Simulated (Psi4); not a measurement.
# H4S2Si (SMILES [H][Si]([H])(S)S): a chain of runs

Aim: a structure relaxation (singlet H4S2Si, B97-3c/def2-mTZVP), then a single-point energy (doublet H4S2Si+, UB97-3c/def2-mTZVP), then a geometry optimisation (doublet H4S2Si+, UB97-3c/def2-mTZVP), then a single-point energy (singlet H4S2Si, B97-3c/def2-mTZVP) of H4S2Si and its partners. 

Program for the calculation: Psi4 1.11.

**1. The system as given**

The species is H4S2Si (7 atoms), typed as a singlet with charge 0. As SMILES, `[H][Si]([H])(S)S`. The shape comes from GFN2-xTB, which is rough for such elements, and wasn't checked as a minimum. The run starts from this shape.

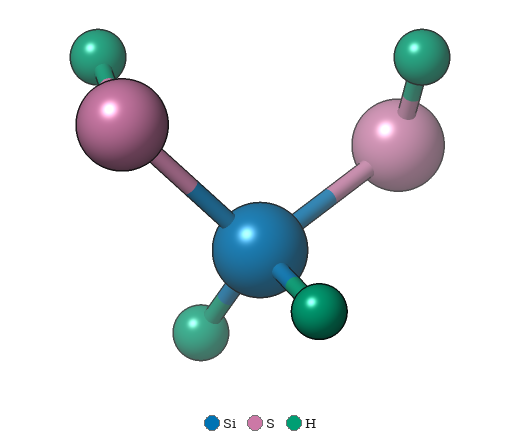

The structure, seen from a chosen angle (silicon blue, sulfur pink, hydrogen teal).

**2. A geometry optimisation at B97-3c/def2-mTZVP (density fitting) (run 1)**

Input file input.in:

```
memory 1600 MB

molecule m {
  0 1
  Si    -0.583400     0.014250    -0.409250
  S     -0.603500     0.007430     1.739450
  H      0.303320     0.958540     1.913240
  S      1.430050    -0.028830    -1.160560
  H      1.870060    -1.011260    -0.387070
  H     -1.124790     1.256010    -0.923000
  H     -1.291740    -1.196140    -0.772830
}


E = opt("b97-3c")
```

On the command line:

```sh
$ psi4 input.in input.out -n 1
```

input.out:

```text
Psi4 1.11 release

gradient() will perform analytic gradient computation.

   => Loading Basis Set <=

    Name: DEF2-MTZVP
    Role: ORBITAL
    Keyword: BASIS

   => B973C: Empirical Dispersion <=

        s6 =       1.000000
        s8 =       1.500000
        a1 =       0.370000
        a2 =       4.100000
        s9 =       1.000000

         ---------------------------------------------------------
                                   SCF
                              RKS Reference
                        1 Threads,   1525 MiB Core
         ---------------------------------------------------------

  ==> Geometry <==

    Molecular point group: c1
    Full point group: C1

    Geometry (in Angstrom), charge = 0, multiplicity = 1:

[... 146 lines left out ...]
   @DF-RKS iter  10: -1088.15145771272728   -1.72804e-10   1.10176e-08 DIIS
[... 343 lines left out ...]
   @DF-RKS iter   5: -1088.15397849095598   -8.72813e-07   3.29582e-06 DIIS
[... 261 lines left out ...]
   @DF-RKS iter   2: -1088.15412233972347   -1.76198e-05   4.93937e-05 DIIS
[... 250 lines left out ...]
   @DF-RKS iter   0: -1088.15483022057879   -1.08815e+03   1.10393e-04
[... 230 lines left out ...]
    Weights Tolerance      =       1.00E-15
[... 175 lines left out ...]
	  Convergence Criteria     1.00e-06 *    3.00e-04 *             o    1.20e-03 *             o
[... 270 lines left out ...]
	  Convergence Criteria     1.00e-06 *    3.00e-04 *             o    1.20e-03 *             o
[... 15 lines left out ...]
    Final optimized geometry and variables:
    Molecular point group: c1
    Full point group: C1

    Geometry (in Angstrom), charge = 0, multiplicity = 1:

    SI          -0.650888435556     0.016049528813    -0.456811883880
    S           -0.735546194858    -0.027633240602     1.685152525717
    H           -0.004776759490     1.093432186476     1.862203519496
    S            1.335365987041     0.012843194929    -1.264181765942
    H            1.712823815291    -1.135558597675    -0.663467495707
    H           -1.240327141334     1.244703548320    -1.027293838755
    H           -1.427830164505    -1.178910425515    -0.845283930054

    Psi4 run time: 0:00:18.85

[set-up sections that repeat, and orbital energies of the middle runs, are left out above]
```

Standard output:

```text
Optimizer: Optimization complete!
```

Run time: 20 s. Hardware: 1 thread of Intel Xeon 6975P-C (Granite Rapids), shared host; peak memory 0.55 GiB.

The path in brief:

```
step  energy from the first frame kept (eV)  largest force (eV/Å)
   0                                 0.0000                1.1163
   1                                -0.0686                0.2707
   2                                -0.0728                0.0777
   3                                -0.0732                0.0177
   4                                -0.0733                0.0050
   5                                -0.0733                0.0029
```

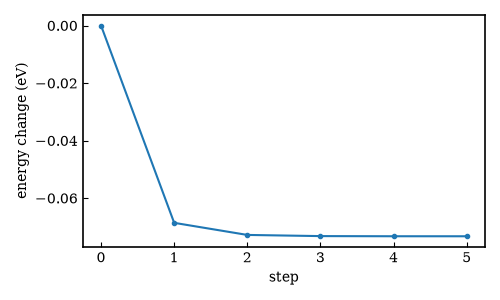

Energy along the run.

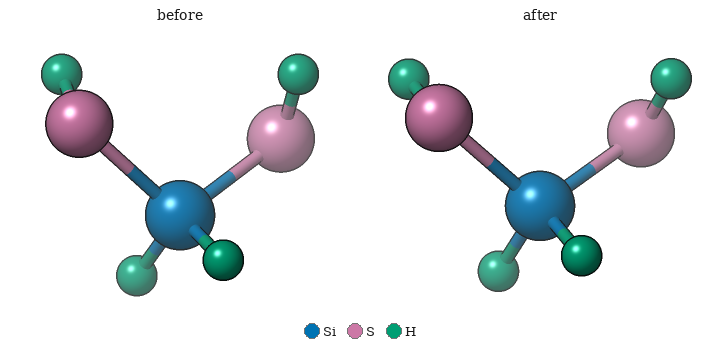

Before and after, at one scale.

After the run. Bond lengths: Si1–S2 2.144 Å, Si1–S4 2.144 Å, S2–H3 1.350 Å, S4–H5 1.350 Å, Si1–H6 1.477 Å, Si1–H7 1.477 Å. Angles: S2–Si1–S4 114.4°, Si1–S2–H3 95.3°, S2–Si1–H6 112.8°, S2–Si1–H7 103.0°, S4–Si1–H6 103.0°, S4–Si1–H7 112.8°, Si1–S4–H5 95.3°, H6–Si1–H7 111.2°.

**3. The doublet cation: a single-point energy at UB97-3c/def2-mTZVP (density fitting) (run 2)**

Input file run.py:

```python
import psi4

psi4.set_memory('1600 MB')
psi4.set_num_threads(1)
psi4.set_output_file('h4s2si.out', False)

molecule = psi4.geometry("""
1 2
Si    -1.03581936     0.02484801    -0.72759936
S     -1.19579979    -0.05770090     3.32012786
H      0.18515537     2.06080681     3.65470576
S      2.71765671     0.01878955    -2.25330754
H      3.43094896    -2.15137571    -1.11812071
H     -2.14969764     2.34666757    -1.80565410
H     -2.50402695    -2.23329912    -1.46170505
units bohr
symmetry c1
""")

psi4.set_options({
    'reference': 'uks',
})

result, w = psi4.energy('b97-3c', molecule=molecule, return_wfn=True)
print('E =', round(result, 9))
```

On the command line:

```sh
$ python run.py
```

h4s2si.out:

```text
Psi4 1.11 release

   => Loading Basis Set <=

    Name: DEF2-MTZVP
    Role: ORBITAL
    Keyword: BASIS

   => B973C: Empirical Dispersion <=

        s6 =       1.000000
        s8 =       1.500000
        a1 =       0.370000
        a2 =       4.100000
        s9 =       1.000000

         ---------------------------------------------------------
                                   SCF
                              UKS Reference
                        1 Threads,   1525 MiB Core
         ---------------------------------------------------------

  ==> Geometry <==

    Molecular point group: c1
    Full point group: C1

    Geometry (in Bohr), charge = 1, multiplicity = 2:

[... 136 lines left out ...]
   @DF-UKS iter SAD: -1087.93268817024818   -1.08793e+03   0.00000e+00
[... 4 lines left out ...]
   @DF-UKS iter   5: -1087.81491463922202    2.55734e-03   6.49555e-04 DIIS/ADIIS
[... 4 lines left out ...]
   @DF-UKS iter  10: -1087.81762899479418   -1.64075e-08   4.15304e-07 DIIS
[... 12 lines left out ...]
   @S   Expected:                5.000000000E-01
[... 50 lines left out ...]
    One-Electron Energy =               -1878.1530155141738305
[... 4 lines left out ...]
    Total Energy =                      -1087.8176289947941768
[... 10 lines left out ...]
Computation Completed

Properties will be evaluated at   0.000000,   0.000000,   0.000000 [a0]

Properties computed using the SCF density matrix

 Multipole Moments:

 ------------------------------------------------------------------------------------
     Multipole            Electronic (a.u.)      Nuclear  (a.u.)        Total (a.u.)
 ------------------------------------------------------------------------------------

 L = 1.  Multiply by 2.5417464519 to convert [e a0] to [Debye]
 Dipole X            :          1.0532557           -0.8984353            0.1548204
 Dipole Y            :         -0.0259678            0.0221467           -0.0038211
 Dipole Z            :          0.7392533           -0.6305557            0.1086976
 Magnitude           :                                                    0.1892066

 ------------------------------------------------------------------------------------

	total time  =          5 seconds =       0.08 minutes
```

On the terminal:

```text
E = -1087.817628995
```

Wall time 5.7 s (1 thread of Intel Xeon 6975P-C (Granite Rapids), shared host); peak memory 0.51 GiB.

**4. The doublet cation: a structure relaxation at UB97-3c/def2-mTZVP (density fitting) (run 3)**

Input file h4s2si.xyz:

```xyz
7
H4S2Si
Si    -0.548132     0.013149    -0.385029
S     -0.632790    -0.030534     1.756936
H      0.097980     1.090532     1.933987
S      1.438122     0.009943    -1.192399
H      1.815580    -1.138459    -0.591684
H     -1.137571     1.241803    -0.955511
H     -1.325074    -1.181811    -0.773501
```

Input file calc.py:

```python
import psi4

psi4.set_memory(1600000000)
psi4.set_num_threads(1)
psi4.core.set_output_file('run.log', False)

with open('h4s2si.xyz') as f:
    atoms = ''.join(f.readlines()[2:])
m = psi4.geometry('1 2\n' + atoms + 'symmetry c1')

psi4.set_options({
    'reference': 'uks',
})

e, wfn = psi4.optimize("b97-3c", molecule=m, return_wfn=True)
print(f'b97-3c energy: {e:.10f} Eh')
print(m.to_string(dtype='xyz', units='Angstrom'))
for k, v in sorted(psi4.core.scalar_variables().items()):
    print(f'{k:45s} {v:18.10f}')
```

On the command line:

```sh
$ python calc.py
```

run.log:

```text
gradient() will perform analytic gradient computation.

   => Loading Basis Set <=

    Name: DEF2-MTZVP
    Role: ORBITAL
    Keyword: BASIS

   => B973C: Empirical Dispersion <=

        s6 =       1.000000
        s8 =       1.500000
        a1 =       0.370000
        a2 =       4.100000
        s9 =       1.000000

         ---------------------------------------------------------
                                   SCF
                              UKS Reference
                        1 Threads,   1525 MiB Core
         ---------------------------------------------------------

  ==> Geometry <==

    Molecular point group: c1
    Full point group: C1

    Geometry (in Angstrom), charge = 1, multiplicity = 2:

[... 216 lines left out ...]
    Empirical Dispersion Energy =          -0.0282692954313670
[... 595 lines left out ...]
   @DF-UKS iter   0: -1087.76613815623637   -1.08777e+03   2.62768e-03
[... 303 lines left out ...]
  Energy and wave function converged.
[... 321 lines left out ...]
    VV10 Nonlocal Energy =                  0.0000000000000000
[... 505 lines left out ...]
   @DF-UKS iter   2: -1087.82868645308304   -1.95469e-06   3.13704e-05 DIIS
[... 295 lines left out ...]
    Final Occupation by Irrep:
[... 455 lines left out ...]
	  Convergence Criteria     1.00e-06 *    3.00e-04 *             o    1.20e-03 *             o
[... 15 lines left out ...]
    Final optimized geometry and variables:
    Molecular point group: c1
    Full point group: C1

    Geometry (in Angstrom), charge = 1, multiplicity = 2:

    SI          -0.870305939922     0.021462281552    -0.610799819484
    S           -0.471343305979    -0.073744471558     1.538205821959
    H           -0.275361837767     1.257602033414     1.692997948931
    S            1.288430624887     0.053594595012    -0.964756090712
    H            1.456490965623    -1.286729039675    -0.864052653414
    H           -1.438437625788     1.304055901670    -1.035115784552
    H           -1.504394689787    -1.231484238387    -1.030228593599

[set-up sections that repeat, and orbital energies of the middle runs, are left out above]
```

Run time: 42 s. Hardware: 1 thread of Intel Xeon 6975P-C (Granite Rapids), shared host; peak memory 0.56 GiB.

The path in brief:

```
step  energy from the first frame kept (eV)  largest force (eV/Å)
   0                                 0.0000                1.4183
   1                                -0.1116                0.8844
   2                                -0.2619                0.2179
   3                                -0.2866                0.4410
   4                                -0.2996                0.1178
   5                                -0.3009                0.0504
   6                                -0.3010                0.0293
   7                                -0.3013                0.0067
   8                                -0.3013                0.0033
```

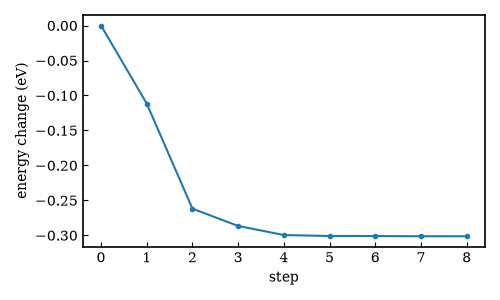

Energy along the run.

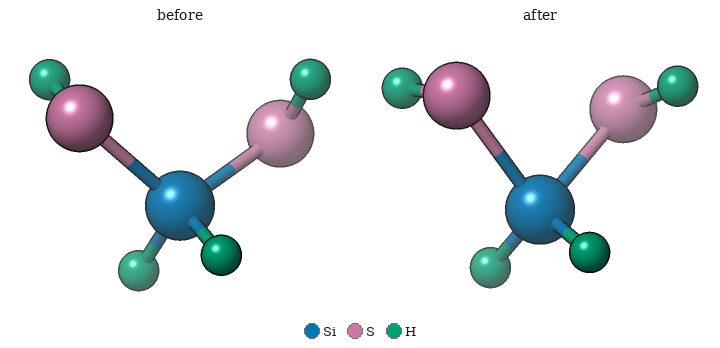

Before and after, at one scale.

After the run. Bond lengths: Si1–S2 2.188 Å, Si1–S4 2.188 Å, S2–H3 1.355 Å, S4–H5 1.355 Å, Si1–H6 1.466 Å, Si1–H7 1.466 Å. Angles: S2–Si1–S4 88.8°, Si1–S2–H3 95.5°, S2–Si1–H6 113.2°, S2–Si1–H7 108.8°, S4–Si1–H6 108.8°, S4–Si1–H7 113.2°, Si1–S4–H5 95.5°, H6–Si1–H7 119.8°.

**5. The energy at B97-3c/def2-mTZVP (density fitting) (run 4)**

Input file h4s2si.sdf:

```

     RDKit          3D

  7  6  0  0  0  0  0  0  0  0999 V2000
   -0.7675    0.0186   -0.5390 Si  0  0  0  0  0  4  0  0  0  0  0  0
   -0.3686   -0.0766    1.6100 S   0  0  0  0  0  0  0  0  0  0  0  0
   -0.1726    1.2547    1.7648 H   0  0  0  0  0  0  0  0  0  0  0  0
    1.3912    0.0507   -0.8930 S   0  0  0  0  0  0  0  0  0  0  0  0
    1.5592   -1.2896   -0.7923 H   0  0  0  0  0  0  0  0  0  0  0  0
   -1.3357    1.3012   -0.9633 H   0  0  0  0  0  0  0  0  0  0  0  0
   -1.4016   -1.2344   -0.9584 H   0  0  0  0  0  0  0  0  0  0  0  0
  2  1  1  0
  3  2  1  0
  4  1  1  0
  5  4  1  0
  6  1  1  0
  7  1  1  0
M  END
$$$$
```

Input file h4s2si.py:

```python
import psi4
from rdkit import Chem

psi4.set_memory('1600 MB')
psi4.set_num_threads(1)
psi4.core.set_output_file('run.log', False)

rd = Chem.SDMolSupplier('h4s2si.sdf', removeHs=False, sanitize=False)[0]
xyz = rd.GetConformer().GetPositions()
atoms = '\n'.join(f'{a.GetSymbol()} {x:.4f} {y:.4f} {z:.4f}' for a, (x, y, z) in zip(rd.GetAtoms(), xyz))
mol = psi4.geometry('0 1\n' + atoms + '')

e = psi4.energy("b97-3c")
print(f'b97-3c energy: {e:.10f} Eh')
```

On the command line:

```sh
$ python h4s2si.py
```

run.log:

```text
=> Loading Basis Set <=

    Name: DEF2-MTZVP
    Role: ORBITAL
    Keyword: BASIS

   => B973C: Empirical Dispersion <=

        s6 =       1.000000
        s8 =       1.500000
        a1 =       0.370000
        a2 =       4.100000
        s9 =       1.000000

         ---------------------------------------------------------
                                   SCF
                              RKS Reference
                        1 Threads,   1525 MiB Core
         ---------------------------------------------------------

  ==> Geometry <==

    Molecular point group: c1
    Full point group: C1

    Geometry (in Angstrom), charge = 0, multiplicity = 1:

[... 79 lines left out ...]
    Weights Tolerance      =       1.00E-15
[... 58 lines left out ...]
   @DF-RKS iter   2: -1087.92387970743562    5.13320e-02   7.78533e-03 DIIS/ADIIS
[... 3 lines left out ...]
   @DF-RKS iter   6: -1088.12786051476587   -6.69389e-05   2.07564e-05 DIIS
[... 29 lines left out ...]
    Final Occupation by Irrep:
[... 11 lines left out ...]
    Two-Electron Energy =                 686.3418350438687412
[... 3 lines left out ...]
    Total Energy =                      -1088.1278623587945731
[... 1 line left out ...]
Computation Completed

Properties will be evaluated at   0.000000,   0.000000,   0.000000 [a0]

Properties computed using the SCF density matrix

 Multipole Moments:

 ------------------------------------------------------------------------------------
     Multipole            Electronic (a.u.)      Nuclear  (a.u.)        Total (a.u.)
 ------------------------------------------------------------------------------------

 L = 1.  Multiply by 2.5417464519 to convert [e a0] to [Debye]
 Dipole X            :          1.1054640           -1.6490288           -0.5435648
 Dipole Y            :         -0.0271719            0.0406104            0.0134384
 Dipole Z            :          0.7756470           -1.1572085           -0.3815614
 Magnitude           :                                                    0.6642532

 ------------------------------------------------------------------------------------

	total time  =          4 seconds =       0.07 minutes
```

Standard output:

```text
b97-3c energy: -1088.1278623588 Eh
```

Run time: 4.5 s. Hardware: 1 thread of Intel Xeon 6975P-C (Granite Rapids), shared host; peak memory 0.54 GiB.

**6. Outcome**

```
                                                               quantity           value
                      run 1, B97-3c/def2-mTZVP: total energy at the end  -1088.15415 Eh
                                run 1, B97-3c/def2-mTZVP: dipole moment          0.14 D
                                  run 1, B97-3c/def2-mTZVP: HOMO energy        -6.27 eV
                                  run 1, B97-3c/def2-mTZVP: LUMO energy        -0.93 eV
                                run 1, B97-3c/def2-mTZVP: HOMO–LUMO gap         5.34 eV
                                    doublet cation, run 2: total energy  -1087.81763 Eh
              doublet cation, run 2: HOMO energy (highest over α and β)       -12.42 eV
               doublet cation, run 2: LUMO energy (lowest over α and β)       -12.04 eV
                                            doublet cation, run 2: ⟨S²⟩           0.755
                         doublet cation, run 3: total energy at the end  -1087.82870 Eh
              doublet cation, run 3: HOMO energy (highest over α and β)       -12.30 eV
               doublet cation, run 3: LUMO energy (lowest over α and β)       -11.14 eV
                                            doublet cation, run 3: ⟨S²⟩           0.755
                                 run 4, B97-3c/def2-mTZVP: total energy  -1088.12786 Eh
                                run 4, B97-3c/def2-mTZVP: dipole moment          1.69 D
                                  run 4, B97-3c/def2-mTZVP: HOMO energy        -5.15 eV
                                  run 4, B97-3c/def2-mTZVP: LUMO energy        -1.23 eV
                                run 4, B97-3c/def2-mTZVP: HOMO–LUMO gap         3.92 eV
adiabatic ionisation energy (to the doublet cation, no zero-point term)        8.856 eV
```

**Reading.** The adiabatic ionisation energy (to the doublet cation, no zero-point term) is 8.86 eV (854 kJ/mol). The optimisation (run 1, B97-3c/def2-mTZVP) took 6 steps and changed the energy by -0.073 eV. The optimisation (doublet cation, run 3) took 9 steps and changed the energy by -0.301 eV.
